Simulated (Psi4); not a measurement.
Single-point calculation of BF2

The run: single-point calculation of BF2, multiplicity 2. Method and program: PBE/6-31G*, UKS (Psi4 1.11).

The geometry comes from this level: PBE0-D4/def2-TZVP.

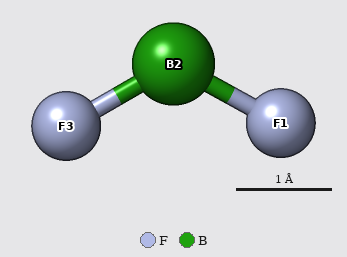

Fig. 1: The input geometry (ball-and-stick view, seen on its broad side; atoms are numbered from 1 in the order of the input).

**Input (run.py)**
```python
import psi4

psi4.set_memory('1600 MB')
psi4.set_num_threads(1)
psi4.set_output_file('bf2.out', False)

molecule = psi4.geometry("""
0 2
F      0.513100    -1.044300     0.160000
B      0.279000     0.240500     0.181300
F     -0.802900     0.738900    -0.354600
symmetry c1
""")

psi4.set_options({
    'basis': '6-31G*',
    'reference': 'uks',
    'scf_type': 'df',
    'guess': 'sadno',
})

result = psi4.energy("pbe")
print(f'total energy {result:.8f} hartree = {result * 27.211386:.5f} eV')
```

Hardware: 1 thread of Intel Xeon @ 2.50GHz (Skylake/Cascade Lake), 64 GiB of memory available, shared host.

Launched with:
```bash
python run.py
```

**Output**
```
Psi4 1.11 release

   => Loading Basis Set <=

    Name: 6-31G*
    Role: ORBITAL
    Keyword: BASIS

         ---------------------------------------------------------
                                   SCF
                              UKS Reference
                        1 Threads,   1525 MiB Core
         ---------------------------------------------------------

  ==> Geometry <==

    Molecular point group: c1
    Full point group: Cs

    Geometry (in Angstrom), charge = 0, multiplicity = 2:

       Center              X                  Y                   Z               Mass
    ------------   -----------------  -----------------  -----------------  -----------------
         F            0.587016332226    -0.985039904816    -0.000000000000    18.998403162730
         B            0.392063775423     0.306455755493    -0.000000000000    11.009305360000
         F           -0.814211733190     0.807453138041     0.000000000000    18.998403162730

  Running in c1 symmetry.

  Rotational constants: A =      4.79437  B =      0.34283  C =      0.31995 [cm^-1]
  Rotational constants: A = 143731.64409  B =  10277.70804  C =   9591.83227 [MHz]
  Nuclear repulsion =   55.302284297814481

  Charge       = 0
  Multiplicity = 2
  Electrons    = 23
  Nalpha       = 12
  Nbeta        = 11

  ==> Algorithm <==

  SCF Algorithm Type is DF.
  DIIS enabled.
  MOM disabled.
  Fractional occupation disabled.
  Guess Type is SADNO.
  Energy threshold   = 1.00e-06
  Density threshold  = 1.00e-06
  Integral threshold = 1.00e-12

  ==> Primary Basis <==

  Basis Set: 6-31G*
    Blend: 6-31G*
    Number of shells: 18
    Number of basis functions: 45
    Number of Cartesian functions: 45
    Spherical Harmonics?: false
    Max angular momentum: 2

  ==> DFT Potential <==

   => LibXC <=

    Version 7.1.2

   => Composite Functional: PBE <=

    PBE GGA Exchange-Correlation Functional

    Deriv               =              1
    GGA                 =           TRUE
    Meta                =          FALSE

    Exchange Hybrid     =          FALSE
    MP2 Hybrid          =          FALSE

   => Exchange Functionals <=

    1.0000     XC_GGA_X_PBE

   => Correlation Functionals <=

    1.0000     XC_GGA_C_PBE

   => LibXC Density Thresholds  <==

    XC_GGA_C_PBE:  1.00E-12
    XC_GGA_X_PBE:  1.00E-15

   => Molecular Quadrature <=

    Radial Scheme          =       TREUTLER
    Pruning Scheme         =           NONE
    Nuclear Scheme         =       TREUTLER

    Blocking Scheme        =         OCTREE
    BS radius alpha        =              1
    Pruning alpha          =              1
    Radial Points          =             75
    Spherical Points       =            302
    Total Points           =          64952
    Total Blocks           =            545
    Max Points             =            256
    Max Functions          =             45
    Weights Tolerance      =       1.00E-15

   => Loading Basis Set <=

    Name: (6-31G* AUX)
    Role: JKFIT
    Keyword: DF_BASIS_SCF

  ==> Integral Setup <==

  DFHelper Memory: AOs need 0.005 GiB; user supplied 1.039 GiB.
  SCF_SUBTYPE=INCORE selected. In-core MEM_DF algorithm will be used.
  Using in-core AOs.

  ==> MemDFJK: Density-Fitted J/K Matrices <==

    J tasked:                   Yes
    K tasked:                    No
    wK tasked:                   No
    Memory [MiB]:              1064
    Algorithm:                 Core
    Schwarz Cutoff:           1E-12
    Mask sparsity (%):       0.0988
    Fitting Condition:        1E-10

   => Auxiliary Basis Set <=

  Basis Set: (6-31G* AUX)
    Blend: CC-PVDZ-JKFIT
    Number of shells: 72
    Number of basis functions: 243
    Number of Cartesian functions: 243
    Spherical Harmonics?: false
    Max angular momentum: 3

  Cached 100.0% of DFT collocation blocks in 0.078 [GiB].

  Minimum eigenvalue in the overlap matrix is 5.3076362842E-03.
  Reciprocal condition number of the overlap matrix is 9.7069280707E-04.
    Using symmetric orthogonalization.

  ==> Pre-Iterations <==

   -------------------------------------------------------
    Irrep   Nso     Nmo     Nalpha   Nbeta   Ndocc  Nsocc
   -------------------------------------------------------
     A         45      45      12      11      11       1
   -------------------------------------------------------
    Total      45      45      12      11      11       1
   -------------------------------------------------------

  ==> Iterations <==

                           Total Energy        Delta E     RMS |[F,P]|

   @DF-UKS iter   1:  -223.87493225314688   -2.23875e+02   3.01025e-02 ADIIS/DIIS
   @DF-UKS iter   2:  -224.02794393151808   -1.53012e-01   1.96230e-02 ADIIS/DIIS
   @DF-UKS iter   3:  -224.16350631244819   -1.35562e-01   1.55861e-02 ADIIS/DIIS
   @DF-UKS iter   4:  -224.32452204362508   -1.61016e-01   2.79757e-03 ADIIS/DIIS
   @DF-UKS iter   5:  -224.32960580642541   -5.08376e-03   1.57657e-04 ADIIS/DIIS
   @DF-UKS iter   6:  -224.32962864208287   -2.28357e-05   9.83382e-06 DIIS
   @DF-UKS iter   7:  -224.32962875315178   -1.11069e-07   2.27055e-06 DIIS
   @DF-UKS iter   8:  -224.32962875261634    5.35437e-10   2.93679e-06 DIIS
   @DF-UKS iter   9:  -224.32962875829287   -5.67653e-09   5.47451e-07 DIIS
  Energy and wave function converged.

  ==> Post-Iterations <==

   Electrons on quadrature grid:
      Nalpha   =   12.0000023478 ; deviation = 2.348e-06
      Nbeta    =   11.0000029979 ; deviation = 2.998e-06
      Ntotal   =   23.0000053456 ; deviation = 5.346e-06

   @Spin Contamination Metric:   1.758945462E-03
   @S^2 Expected:                7.500000000E-01
   @S^2 Observed:                7.517589455E-01
   @S   Expected:                5.000000000E-01
   @S   Observed:                5.000000000E-01

    Orbital Energies [Eh]
    ---------------------

    Alpha Occupied:

       1A    -24.308068     2A    -24.308051     3A     -6.629751
       4A     -1.144938     5A     -1.120193     6A     -0.518282
       7A     -0.479400     8A     -0.436294     9A     -0.431098
      10A     -0.381292    11A     -0.366419    12A     -0.189457

    Alpha Virtual:

      13A     -0.040749    14A      0.147636    15A      0.162316
      16A      0.347540    17A      0.355582    18A      0.494585
      19A      0.495786    20A      1.015018    21A      1.023503
      22A      1.059026    23A      1.061072    24A      1.080468
      25A      1.231245    26A      1.236190    27A      1.253301
      28A      1.285532    29A      1.495282    30A      1.575550
      31A      1.598877    32A      1.708261    33A      1.740559
      34A      1.768886    35A      1.808922    36A      1.859648
      37A      2.152770    38A      2.192992    39A      2.365013
      40A      2.615245    41A      2.961540    42A      3.214907
      43A      3.303480    44A      4.071341    45A      4.189301

    Beta Occupied:

       1A    -24.305819     2A    -24.305802     3A     -6.618357
       4A     -1.140347     5A     -1.115453     6A     -0.512257
       7A     -0.471791     8A     -0.430835     9A     -0.415260
      10A     -0.380289    11A     -0.362049

    Beta Virtual:

      12A     -0.090951    13A      0.001310    14A      0.162765
      15A      0.192498    16A      0.372043    17A      0.419949
      18A      0.510709    19A      0.524123    20A      1.019809
      21A      1.030859    22A      1.068730    23A      1.102258
      24A      1.134081    25A      1.241502    26A      1.244229
      27A      1.280039    28A      1.304577    29A      1.520127
      30A      1.589517    31A      1.608540    32A      1.714534
      33A      1.741094    34A      1.776835    35A      1.811157
      36A      1.877903    37A      2.198388    38A      2.205225
      39A      2.390338    40A      2.643990    41A      2.967541
      42A      3.226029    43A      3.342875    44A      4.078526
      45A      4.198363

    Final Occupation by Irrep:
              A
    DOCC [    11 ]
    SOCC [     1 ]
    NA   [    12 ]
    NB   [    11 ]

  @DF-UKS Final Energy:  -224.32962875829287

   => Energetics <=

    Nuclear Repulsion Energy =             55.3022842978144809
    One-Electron Energy =                -421.2163418089826337
    Two-Electron Energy =                 166.3572438114051124
    DFT Exchange-Correlation Energy =     -24.7728150585298366
    Empirical Dispersion Energy =           0.0000000000000000
    VV10 Nonlocal Energy =                  0.0000000000000000
    Total Energy =                       -224.3296287582928699

  UHF NO Occupations:
  HONO-2 :   10  A 1.9998081
  HONO-1 :   11  A 1.9993930
  HONO-0 :   12  A 1.0000000
  LUNO+0 :   13  A 0.0006070
  LUNO+1 :   14  A 0.0001919
  LUNO+2 :   15  A 0.0000704
  LUNO+3 :   16  A 0.0000045

Computation Completed

Properties will be evaluated at   0.000000,   0.000000,   0.000000 [a0]

Properties computed using the SCF density matrix

 Multipole Moments:

 ------------------------------------------------------------------------------------
     Multipole            Electronic (a.u.)      Nuclear  (a.u.)        Total (a.u.)
 ------------------------------------------------------------------------------------

 L = 1.  Multiply by 2.5417464519 to convert [e a0] to [Debye]
 Dipole X            :          0.1789131           -0.1595680            0.0193451
 Dipole Y            :          0.1397442           -0.1247259            0.0150183
 Dipole Z            :          0.0000000            0.0000000            0.0000000
 Magnitude           :                                                    0.0244904

 ------------------------------------------------------------------------------------

	total time  =          3 seconds =       0.05 minutes
```

**Key numbers**

```csv
quantity,value
outcome,converged
total energy,−224.329629 hartree
basis functions,45
⟨S²⟩,0.752
dipole moment,0.06 D
wall time,4.5 s
peak memory,0.27 GiB
```
